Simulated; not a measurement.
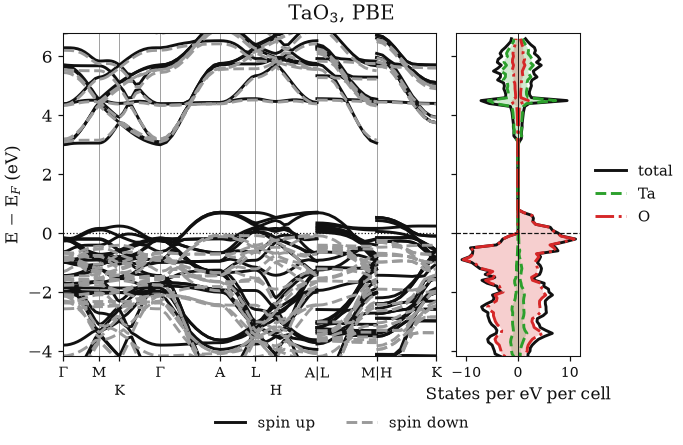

Band structure and density of states. Energies are counted from the Fermi level. The partial curves are projected on Löwdin-orthogonalised atomic shells. Spin-down states are drawn negative.

### Which Bravais lattice do the labels of the path belong to?

A hexagonal (primitive) lattice: the path Γ–M–K–Γ–A–L–H–A|L–M|H–K runs through the special points of its Brillouin zone.

This input was run:

```
crystal:
  lattice:
    - [7.6933797386, 0.0, 0.0]
    - [-3.8466898693, 6.6626622946, 0.0]
    - [0.0, 0.0, 3.9574423942]
  atoms:
    - { symbol: Ta, position: [0.5, 0.0, 0.0] }
    - { symbol: Ta, position: [0.5, 0.5, 0.0] }
    - { symbol: Ta, position: [0.0, 0.5, 0.0] }
    - { symbol: O, position: [0.5, 0.0, 0.5], spin: -0.37 }
    - { symbol: O, position: [0.5711731795, 0.7855865898, 0.0], spin: -0.35 }
    - { symbol: O, position: [0.4288268205, 0.2144134102, 0.0], spin: -0.35 }
    - { symbol: O, position: [0.2144134102, 0.7855865898, 0.0], spin: -0.35 }
    - { symbol: O, position: [0.7855865898, 0.2144134102, 0.0], spin: -0.35 }
    - { symbol: O, position: [0.5, 0.5, 0.5], spin: -0.37 }
    - { symbol: O, position: [0.2144134102, 0.4288268205, 0.0], spin: -0.35 }
    - { symbol: O, position: [0.7855865898, 0.5711731795, 0.0], spin: -0.35 }
    - { symbol: O, position: [0.0, 0.5, 0.5], spin: -0.37 }
basis:
  ecutwfc: 420
kpoints:
  mp_grid: { grid: [6, 6, 10] }
  band_path:
    path:
      - [[0.0, 0.0, 0.0], [0.5, 0.0, 0.0], [0.33333333, 0.33333333, 0.0], [0.0, 0.0, 0.0], [0.0, 0.0, 0.5], [0.5, 0.0, 0.5], [0.33333333, 0.33333333, 0.5], [0.0, 0.0, 0.5]]
      - [[0.5, 0.0, 0.5], [0.5, 0.0, 0.0]]
      - [[0.33333333, 0.33333333, 0.5], [0.33333333, 0.33333333, 0.0]]
    npoints: 10
hamiltonian:
  xc: pbe
scf:
  occupations: { method: gaussian, width: 0.1 }
  n_extra_bands: 30
output:
  forces: true
  stress: true
  eigenvalues: true
  populations: true
  dos: { projected: true, de: 0.02, nscf_kmesh: { grid: [8, 8, 12] } }
  bader: false
  write_density: true
  write_potential: true
  elf: true
  volumetric_format: npy
magnetization:
  spin_polarized: true
checkpoint:
  read: start.run
  write: ck
  compress: false
  write_wavefunctions: false
  write_every: 100000
```

Command:
```bash
dft run input.yaml --threads 1 --pin off --max-ram 2560MiB --backend cpu --events-out ev --progress --plain --runs-dir out
```

### What kind of electronic state is this?

A half-metal: spin-up bands cross the Fermi level, while the spin-down bands leave a gap of 3.17 eV along the path around it. The cell's moment is 3.0 μB, a whole number as a half-metal requires.

### On which lines of the path do bands cross the Fermi level?

Bands cross the Fermi level on every line of the path.

The structure is an invented one, so it need not be a known or stable phase. Spin-orbit coupling is left out, which matters for Ta.

The run behind this (12 atoms in its input, 2 SCF iterations) took 5.1 min on one thread of Arm Neoverse V1, with a peak memory of 1.4 GiB. The host was shared, and the program was a development build.
